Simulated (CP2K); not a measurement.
# [HO2]− (hydroperoxide(1-)) at PM3

What is the energy change on altering one bond length of [HO2]− (hydroperoxide(1-)) at PM3? 

The calculation is run with CP2K 2026.2.

5 further runs of the same task are left out: 3 that didn't finish, 2 set aside as unsound or not needed.

## Step 1: Starting point

The species is [HO2]− (3 atoms), meant as a singlet with charge -1. SMILES: `[O-]O`. The coordinates come from a PBE0-D4/def2-TZVPD relaxation.

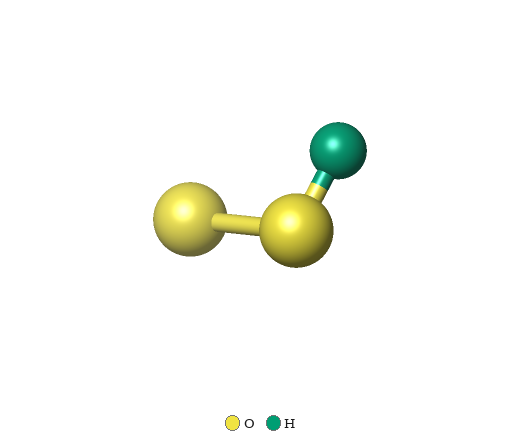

Viewed from a chosen angle; oxygen yellow, hydrogen teal.

## Step 2: The energy at PM3

molecule.xyz reads:

```xyz
3

O     -0.357760     1.025590    -0.080830
O     -0.242260    -0.445880    -0.180750
H      0.600030    -0.579720     0.261570
```

molecule.inp reads:

```
&GLOBAL
  PROJECT_NAME molecule
  RUN_TYPE ENERGY
  PRINT_LEVEL MEDIUM
&END GLOBAL

&FORCE_EVAL
  METHOD Quickstep
  &DFT
    CHARGE -1
    &QS
      METHOD PM3
      EPS_DEFAULT 1.0E-10
      &SE
        &COULOMB
          CUTOFF [angstrom] 50
          RC_RANGE [angstrom] 0
        &END COULOMB
        &EXCHANGE
          CUTOFF [angstrom] 50
          RC_RANGE [angstrom] 0
        &END EXCHANGE
      &END SE
    &END QS
    &POISSON
      PERIODIC NONE
      POISSON_SOLVER ANALYTIC
    &END POISSON
    &SCF
      SCF_GUESS ATOMIC
      EPS_SCF 1.0E-07
      MAX_SCF 40
      &OT
        MINIMIZER DIIS
        PRECONDITIONER FULL_SINGLE_INVERSE
      &END OT
      &OUTER_SCF
        EPS_SCF 1.0E-07
        MAX_SCF 5
      &END OUTER_SCF
    &END SCF
    &PRINT
      &MOMENTS
        PERIODIC F
        REFERENCE COM
        MAX_MOMENT 1
      &END MOMENTS
      &MO_CUBES
        NLUMO 5
        NHOMO -1
        WRITE_CUBE F
      &END MO_CUBES
      &HIRSHFELD OFF
      &END HIRSHFELD
    &END PRINT
  &END DFT
  &SUBSYS
    &CELL
      ABC 13 13.6 12.4
      PERIODIC NONE
    &END CELL
    &TOPOLOGY
      COORD_FILE_NAME molecule.xyz
      COORD_FILE_FORMAT XYZ
      &CENTER_COORDINATES
      &END CENTER_COORDINATES
    &END TOPOLOGY
  &END SUBSYS
&END FORCE_EVAL
```

The run is started by

```sh
$ OMP_NUM_THREADS=1 cp2k.psmp molecule.inp > molecule.out
```

The log of the run, shortened:

```text
CP2K| version string:                                       CP2K version 2026.2
[...]
 GLOBAL| Method name                                                        CP2K
[...]
 GLOBAL| Run type                                                         ENERGY
[...]
                             - Atoms:                                          3
[...]
                             - Spherical basis functions:                      9
[...]
 Number of electrons:                                                         14
[...]
     1 OT DIIS     0.80E-01    0.0     0.46226730       -21.0586737934 -2.11E+01
[...]
    31 OT DIIS     0.80E-01    0.0     0.00000010       -22.0568566328 -3.02E-13
  *** SCF run converged in    31 steps ***
  Core-core repulsion energy [eV]:                            415.37266745480559
  Core Hamiltonian energy [eV]:                             -1036.53537987116079
  Two-electron integral energy [eV]:                           41.93023982510728
  Electronic energy [eV]:                                   -1015.57025995860715
  Total energy [eV]:                                         -600.19759250380150
  Atomic reference energy [eV]:                               599.18253533960331
  Heat of formation [kcal/mol]:                               -23.40777614169980
[...]
 SE_DIPOLE| Moment [Debye]         -1.23083108       2.12393356      -0.43326919
 SE_DIPOLE| Derivative [a.u.]       0.00000000       0.00000000       0.00000000
 *** WARNING in qs_scf_post_se.F:140 :: Printing of MO cube files not ***
 *** implemented for Semi-Empirical method.                           ***
 ENERGY| Total FORCE_EVAL ( QS ) energy [hartree]            -22.056856632787174
[...]
```

Run time: 1.5 s. Hardware: 1 thread of Intel Xeon Platinum 8488C (Sapphire Rapids), shared host; peak memory 0.19 GiB.

## Step 3: The distorted shape

molecule.xyz reads:

```xyz
3

O     -0.392411     1.467044    -0.050853
O     -0.242260    -0.445880    -0.180750
H      0.600030    -0.579720     0.261570
```

gas.inp reads:

```
&global
    project gas
    run_type ENERGY
    print_level MEDIUM
&end global
&force_eval
    method QS
    &dft
        charge -1
        &qs
            method PM3
            eps_default 1.0E-10
            &se
                &coulomb
                    cutoff [angstrom] 50
                    rc_range [angstrom] 0
                &end coulomb
                &exchange
                    cutoff [angstrom] 50
                    rc_range [angstrom] 0
                &end exchange
            &end se
        &end qs
        &poisson
            periodic NONE
            poisson_solver ANALYTIC
        &end poisson
        &scf
            scf_guess ATOMIC
            eps_scf 1.0E-07
            max_scf 40
            &ot
                minimizer DIIS
                preconditioner FULL_SINGLE_INVERSE
            &end ot
            &outer_scf
                eps_scf 1.0E-07
                max_scf 5
            &end outer_scf
        &end scf
        &print
            &moments
                periodic F
                reference COM
                max_moment 1
            &end moments
            &mo_cubes
                nlumo 5
                nhomo -1
                write_cube F
            &end mo_cubes
            &hirshfeld OFF
            &end hirshfeld
        &end print
    &end dft
    &subsys
        &cell
            abc 13 14 12.4
            periodic NONE
        &end cell
        &topology
            coord_file_name molecule.xyz
            coord_file_format XYZ
            &center_coordinates
            &end center_coordinates
        &end topology
    &end subsys
&end force_eval
```

The run is started by

```sh
$ OMP_NUM_THREADS=1 cp2k.psmp -i gas.inp -o gas.out
```

The log of the run, shortened:

```text
CP2K| version string:                                       CP2K version 2026.2
[...]
 GLOBAL| Method name                                                        CP2K
[...]
 GLOBAL| Run type                                                         ENERGY
[...]
                             - Atoms:                                          3
[...]
                             - Spherical basis functions:                      9
[...]
 Number of electrons:                                                         14
[...]
     1 OT DIIS     0.80E-01    0.0     0.45267406       -21.2786241121 -2.13E+01
[...]
    36 OT DIIS     0.80E-01    0.0     0.00000008       -22.0012903573 -2.88E-13
  *** SCF run converged in    36 steps ***
  Core-core repulsion energy [eV]:                            348.98275400563972
  Core Hamiltonian energy [eV]:                             -1029.58371392853678
  Two-electron integral energy [eV]:                          163.83080534274032
  Electronic energy [eV]:                                    -947.66831125716669
  Total energy [eV]:                                         -598.68555725152692
  Atomic reference energy [eV]:                               599.18253533960331
  Heat of formation [kcal/mol]:                                11.46058787951109
[...]
 SE_DIPOLE| Moment [Debye]         -1.11080797       0.61156506      -0.53525408
 SE_DIPOLE| Derivative [a.u.]       0.00000000       0.00000000       0.00000000
 *** WARNING in qs_scf_post_se.F:140 :: Printing of MO cube files not ***
 *** implemented for Semi-Empirical method.                           ***
 ENERGY| Total FORCE_EVAL ( QS ) energy [hartree]            -22.001290357281110
[...]
```

Run time: 1.6 s. Hardware: 1 thread of Intel Xeon Platinum 8488C (Sapphire Rapids), shared host; peak memory 0.18 GiB.

## Step 4: Summary of results

Level: PM3.

| quantity | value |
| --- | --- |
| first shape: total energy | -22.05686 Eh |
| first shape: heat of formation | -23.4 kcal/mol |
| distorted shape: total energy | -22.00129 Eh |
| distorted shape: heat of formation | 11.5 kcal/mol |
| energy change with the O1–O2 bond stretched from 1.479 to 1.923 Å | 1.512 eV |

What this shows: With the O1–O2 bond stretched from 1.479 to 1.923 Å the energy rises by 1.51 eV (35 kcal/mol). The first shape isn't relaxed at this level, so the change isn't measured from a minimum.
